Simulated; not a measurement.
**Bi₂Se₃: single-point calculation**

Bi₂Se₃ (R-3m, 5 atoms in the cell), computed with DFT, LDA, plane waves, PAW, no spin polarisation.

The structure was built on a prototype by a generator; it need not be a known phase. Figures and captions count atoms from 1; the log counts them from 0 in places.

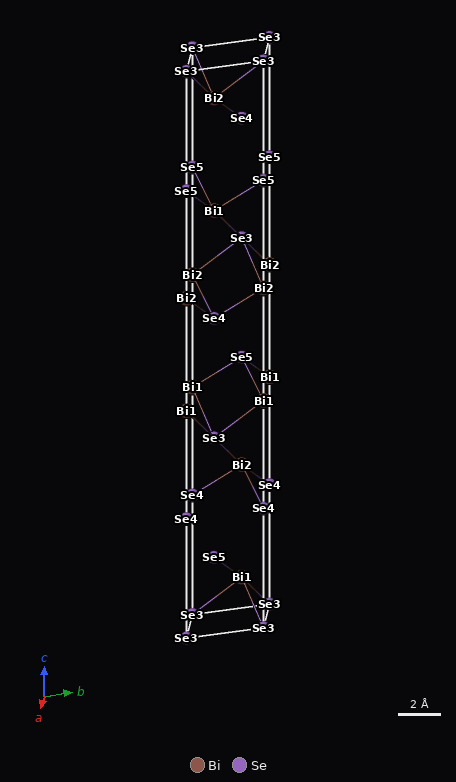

*The input geometry (ball-and-stick view of the cell 3 times as large as that of the calculation, set on its symmetry axes, seen at an oblique angle; atoms are numbered from 1 in the order of the input). An atom can appear more than once, as a periodic image.*

Near neighbours in the periodic cell (some may lie outside the picture): Bi has 6 Se at 2.87 to 3.07 Å; Se has 6 Bi at 3.07 Å; Se has 3 Bi at 2.87 Å.

## Input
```yaml
crystal:
  lattice:
    - [2.074794658905, 1.197883254832, 9.515046674908]
    - [-2.074794658905, 1.197883254832, 9.515046674908]
    - [-6.371937527887e-33, -2.395766509664, 9.515046674908]
  atoms:
    - { symbol: Bi, position: [0.4007448928947, 0.4007448928947, 0.4007448928947] }
    - { symbol: Bi, position: [0.5992551071053, 0.5992551071053, 0.5992551071053] }
    - { symbol: Se, position: [6.028085457214e-21, 6.028085457213e-21, 6.028085457214e-21] }
    - { symbol: Se, position: [0.2107583381087, 0.2107583381087, 0.2107583381087] }
    - { symbol: Se, position: [0.7892416618913, 0.7892416618913, 0.7892416618913] }
basis:
  ecutwfc: 420
  ecutrho_ratio: 4
kpoints:
  mp_grid: { grid: [6, 6, 6] }
hamiltonian:
  xc: lda
scf:
  occupations: { method: gaussian, width: 0.05 }
output:
  forces: true
  stress: true
```

Launch command:
```bash
dft run input.yaml --threads 4 --pin off --max-ram 8192MiB --backend cpu --events-out ev --progress --plain --runs-dir out
```

## Output
```
basis.fft_grid_basis auto: the FFT boxes are laid along the combinations [[1, 0, -1], [0, 1, -1], [0, 0, 1]] of the cell's own vectors, 4.150, 4.150 and 9.812 Å long. The dense box has 30×30×72 points. Along the cell's own vectors, as sized, it would have 72×72×72, 5.76 times as many. Of the 12 symmetry operations that the crystal satisfies within crystal.symmetry.tolerance (time reversal apart; of a slab, those that keep its plane) the dense box along the cell's own vectors carries 12, and the one as laid loses 8 of those. basis.fft_grid_basis: typed keeps the cell's own vectors: state it where this run's energies or levels are differenced outside the engine with another run's, or held beside a run that keeps those vectors.
Engine: dft, aarch64-unknown-linux-gnu
Pseudopotentials: kind: paw
Pseudopotential: Bi, paw, valence charge 15, recommended cutoff 420 eV (normal), Bi.paw
Pseudopotential: Se, paw, valence charge 16, recommended cutoff 420 eV (normal), Se.paw
Functional definition: SPW92
  exchange = slater_x
  correlation = pw_c
Crystal: 5 atoms, lattice volume = 141.890 Å³
Basis set: ecut = 420 eV, 2737 PW (Γ), FFT grids on a1−a3, a2−a3, a3
Bands: 44, of which v1, the nominal top of the filled ones, is band 39 counted from 1 (38 counted from 0)
Symmetry: 12 space group operations
Space group: R-3m (ITA 166), of the structure as read, at distance tolerance 5.2e-5 Å
k-points: 32 of 216
Non-local potential: Bi, projectors of the file, l = 0: 2, l = 1: 2, l = 2: 2, l = 3: 2
Non-local potential: Se, projectors of the file, l = 0: 2, l = 1: 2, l = 2: 3, l = 3: 1
PAW form: soft (Blöchl's): semilocal exchange-correlation on the pseudo side does not see the compensation charge
PAW frozen core: Bi, regenerated for the run's functional, and the local potential with it (the file was generated under x = pbe(κ = 0.804, μ = 0.2195149727645171), c = pbe(β = 0.06672455060314922))
PAW frozen core: Se, regenerated for the run's functional, and the local potential with it (the file was generated under x = pbe(κ = 0.804, μ = 0.2195149727645171), c = pbe(β = 0.06672455060314922))
PAW one-centre angular grid: Bi, 590 points (default); XC on 64 Gauss nodes
PAW one-centre angular grid: Se, 590 points (default); XC on 64 Gauss nodes
Initial density: superposition of atomic densities (neutral atoms: chi_scale 0, normalization atom), corrected by the library's trained network
Initial wavefunctions: pseudopotential atomic-orbital guess
Functional: x = slater, c = lda
SCF iter   1: F=—  HF=-40323.301055 eV  |F-HF|=—  |Δ(HF+E_count)|=         —  Δρ=4.47e-3  dr2=4.69e-2  ethr=1.77e-3  ⟨swp⟩=6.8  Hψ=5326  notcnv=0
preconditioner: auto → Kerker (q_TF=auto, 2.469 Å⁻¹)  [metal: Δε(μ)=0.006 eV  Ē_g=8.303 eV  σ=0.050 eV  W_gap=0.06  n_scr=36 (ndim 8)  ℏωp=16.5 eV  f_vac=0.030  D(μ)=0.21/eV (n_scr^D=0)]
SCF iter   2: F=—  HF=-40323.293345 eV  |F-HF|=—  |Δ(HF+E_count)|=   7.71e-3  Δρ=2.65e-3  dr2=1.28e-2  ethr=6.02e-5  ⟨swp⟩=1.6  Hψ=1686  notcnv=0
SCF iter   3: F=—  HF=-40323.291048 eV  |F-HF|=—  |Δ(HF+E_count)|=   2.30e-3  Δρ=5.71e-4  dr2=1.47e-3  ethr=1.64e-5  ⟨swp⟩=1.9  Hψ=1547  notcnv=0
SCF iter   4: F=—  HF=-40323.290811 eV  |F-HF|=—  |Δ(HF+E_count)|=   2.37e-4  Δρ=2.28e-4  dr2=1.27e-4  ethr=1.88e-6  ⟨swp⟩=2.0  Hψ=2625  notcnv=0
SCF iter   5: F=—  HF=-40323.290791 eV  |F-HF|=—  |Δ(HF+E_count)|=   1.95e-5  Δρ=6.56e-5  dr2=4.11e-5  ethr=1.63e-7  ⟨swp⟩=2.0  Hψ=2625  notcnv=0
SCF iter   6: F=—  HF=-40323.290792 eV  |F-HF|=—  |Δ(HF+E_count)|=   5.03e-7  Δρ=4.02e-5  dr2=1.20e-5  ethr=5.27e-8  ⟨swp⟩=2.0  Hψ=2616  notcnv=0
SCF iter   7: F=—  HF=-40323.290790 eV  |F-HF|=—  |Δ(HF+E_count)|=   1.18e-6  Δρ=1.81e-5  dr2=2.85e-6  ethr=1.54e-8  ⟨swp⟩=2.0  Hψ=2306  notcnv=0
SCF iter   8: F=—  HF=-40323.290790 eV  |F-HF|=—  |Δ(HF+E_count)|=   6.49e-7  Δρ=9.66e-6  dr2=4.77e-7  ethr=3.65e-9  ⟨swp⟩=2.0  Hψ=2625  notcnv=0
SCF iter   9: F=-40323.290790 eV  HF=-40323.290790 eV  |F-HF|=3.27e-8  |Δ(HF+E_count)|=   3.09e-8  Δρ=3.66e-6  dr2=6.53e-8  ethr=1.28e-10  ⟨swp⟩=4.8  Hψ=5315  notcnv=0
SCF 1 converged in 9 iterations: F = -40323.290790 eV  dr2 = 6.53e-8
  greatest PAW one-centre occupation: 1.000 electrons in one spin orbital (limit 2), on the Se atom at site 4 (counted from 0), in its partial waves of l = 2
```

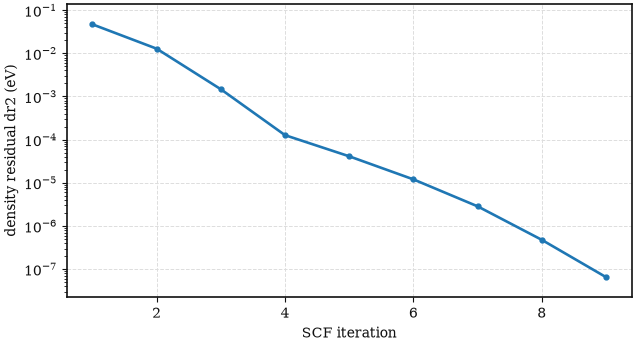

*Convergence of the self-consistent field: density residual dr2 against the SCF iteration.*

The residual falls at every step.

```
SCF converged after 9 iterations
Free energy (F): -40323.290790 eV
Harris-Foulkes:  -40323.290790 eV  (|F-HF|=3.27e-8)
Internal energy: -40323.290619 eV  (E = F + TS)
E sigma→0 (E₀):  -40323.290704 eV
Entropy (-TS):   -0.000171 eV (-0.034 meV/atom)
Fermi energy:    8.805483 eV
--- Per-component energies (eV) ---
  E_band       = -1367.670216
  E_kinetic    = 959.955997
  E_local      = -10362.301587  (includes V_loc(G=0)·N_el)
  E_nonlocal   = -636.061406
  E_hartree    = 4597.080728
  E_xc         = -612.757638
  E_vxc        = -585.688223  (∫ρ·V_xc dr)
  E_paw        = -26185.803849  (= ΣΔE_a)
  E_vpaw       = 62.266454  (= ΣTr[D̂ρ^β])
  E_aug_tail   = -0.002845  (compensation charges beyond the density's cutoff)
  E_ewald      = -8090.042335
  E_core_change = 6.642317  (= ΣΔE_core)
  E_smearing   = -0.000171  (= −TS)
  E_closure    = -0.000000  (closes the sum)
  Σ components = -40323.290790   (vs F -40323.290790, Δ=0.00e0)
--- Forces (eV/Å), atoms counted from 1 ---
  atom   1  Bi     0.00000000     0.00000000     0.02922369
  atom   2  Bi    -0.00000000    -0.00000000    -0.02922369
  atom   3  Se     0.00000000     0.00000000     0.00000000
  atom   4  Se     0.00000000     0.00000000     0.15975643
  atom   5  Se    -0.00000000    -0.00000000    -0.15975643
  max |Σ_I F_I| component: 3.39e-32 eV/Å
--- Stress (GPa, compression-positive) ---
       -2.254251       0.000000      -0.000000
        0.000000      -2.254251      -0.000000
       -0.000000      -0.000000      -2.390316
  P = ⅓ Tr σ = -2.2996 GPa (-22.996 kbar)
```

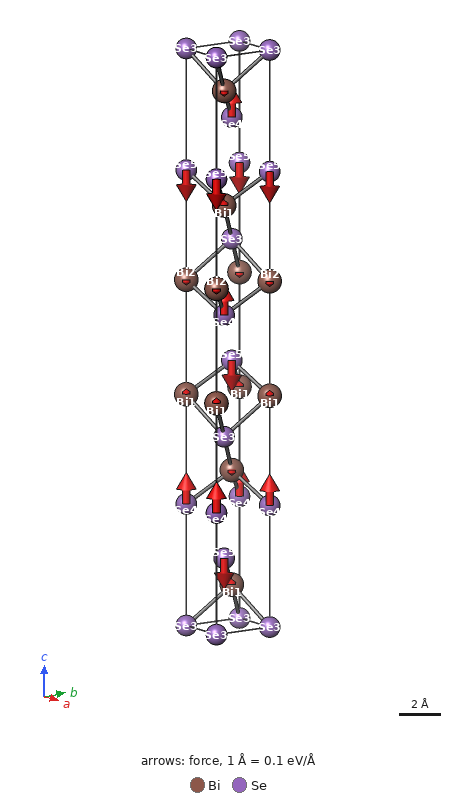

*Forces on the atoms as red arrows (ball-and-stick view of the cell 3 times as large as that of the calculation, set on its symmetry axes, seen slightly off an axis; atoms are numbered from 1 in the order of the input).*

The largest act on Se4, Se5 (0.16 eV/Å). The geometry is not a stationary point of this energy.

## Results in brief

| quantity | value |
| --- | --- |
| outcome | converged |
| space group (tolerance 0.01 Å) | R-3m (166) |
| electrons treated | 78 |
| free energy | −40323.2908 eV |
| Fermi energy | 8.805 eV |
| pressure | −2.30 GPa |
| largest force (length of the vector) | 0.160 eV/Å |
| hardware | 4 threads of Arm Neoverse V1, 24 GiB of memory available, shared host |
| wall time | 3.1 s (CPU time 12 s) |
| peak memory | 0.53 GiB |

Settings chosen away from the usual ones: hamiltonian.xc = "lda". Spin–orbit coupling is left out, which matters for Bi.
